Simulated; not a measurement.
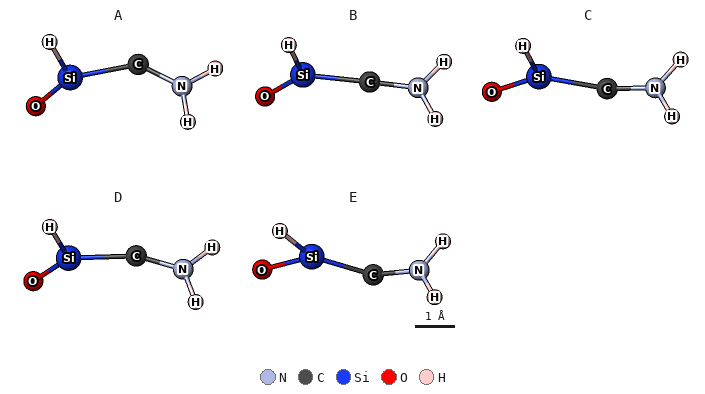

5 geometries from one relaxation of CH₃NOSi, in shuffled order. A ball-and-stick model, seen from a free direction.

The run was meant to prepare an end point of a later path (hydrogen shift) calculation, from a guessed geometry; whether the relaxed structure still is that end point isn't judged here.

Method: UKS PBE-D4/6-31G. Settings: collinear spin; force threshold 0.02 eV/Å; at most 50 steps.

Put them in the order of the run, from the start to the converged end.

Answer. E, C, B, D, A. They are steps 0, 2, 7, 10, 18, at +1.806 eV, +0.439 eV, +0.071 eV, +0.051 eV relative to the last. The largest move after the best rigid fit is that of the C atom, 0.81 Å. By element the largest moves are C 0.81 Å, O 0.57 Å, H 0.41 Å, Si 0.19 Å, N 0.08 Å. Some distances before and after: C–Si 1.736 → 1.828 Å, H–Si 1.440 → 1.520 Å, C–N 1.323 → 1.302 Å, H–N 1.014 → 1.035 Å. Bond angles that change, for instance: C–Si–H 146.1° → 106.7°, O–Si–H 90.3° → 125.3°, C–N–H 122.2° → 126.1°. Among other motions, groups turn about C–Si by about 105°, C–N by about 95°. Over 16 accepted moves (18 points after the start) the energy falls by 1.806 eV. The largest force component goes from 2 to 0.012 eV/Å. The line search rejected the trial steps at points 5, 14 of the run, counted from 0. The run took 36 s on 1 thread of Intel(R) Xeon(R) 6975P-C (Granite Rapids) (shared host), peak memory 0.18 GiB.
